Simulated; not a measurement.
# The band structure of 1T-ZrSe₂ 4 layers in an electric field

1T-ZrSe₂ 4 layers, with a = 3.740 Å in the plane. Calculated with the PBE functional (a plane-wave cutoff of 420 eV and 12 × 12 × 1 k-points). The field stands at right angles to the layer. Each panel has its zero at its own valence-band top.

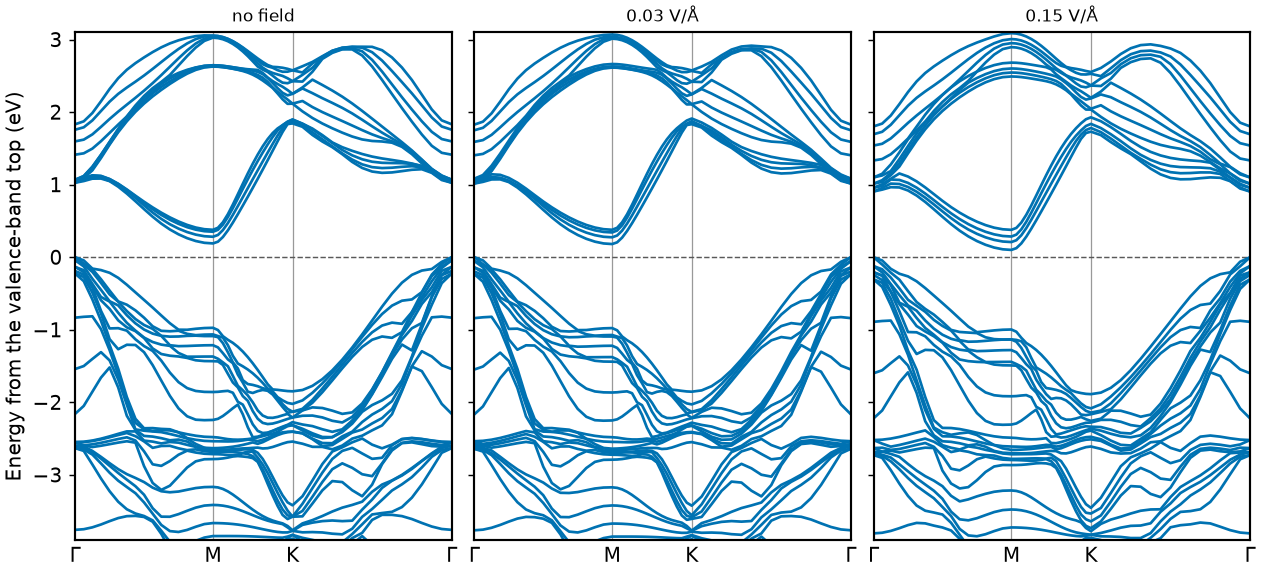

| field | gap on the path (eV) | smallest vertical gap (eV) | valence top | conduction bottom |
| --- | --- | --- | --- | --- |
| no field | 0.19 | 1.03 | Γ | M |
| 0.03 V/Å | 0.18 | 1.02 | Γ | M |
| 0.15 V/Å | 0.10 | 0.91 | Γ | M |

The gap on this path is largest with no field, 0.19 eV, and smallest with 0.15 V/Å, 0.10 eV. Gaps from PBE tend to fall short of measured ones, often by a third or more. Spin–orbit coupling isn't included.

What the underlying runs cost (PBE-D3(BJ), ZrSe2, 12 atoms, k-mesh 12×12×1, cutoff 420 eV), all on 4 threads of Intel Xeon Platinum 8375C at 2.90GHz (Ice Lake), shared host:

| run | runs | wall time |
| --- | --- | --- |
| SCF, bands and DOS | 1 | 70 s |
| SCF and bands | 2 | 51 to 52 s each |
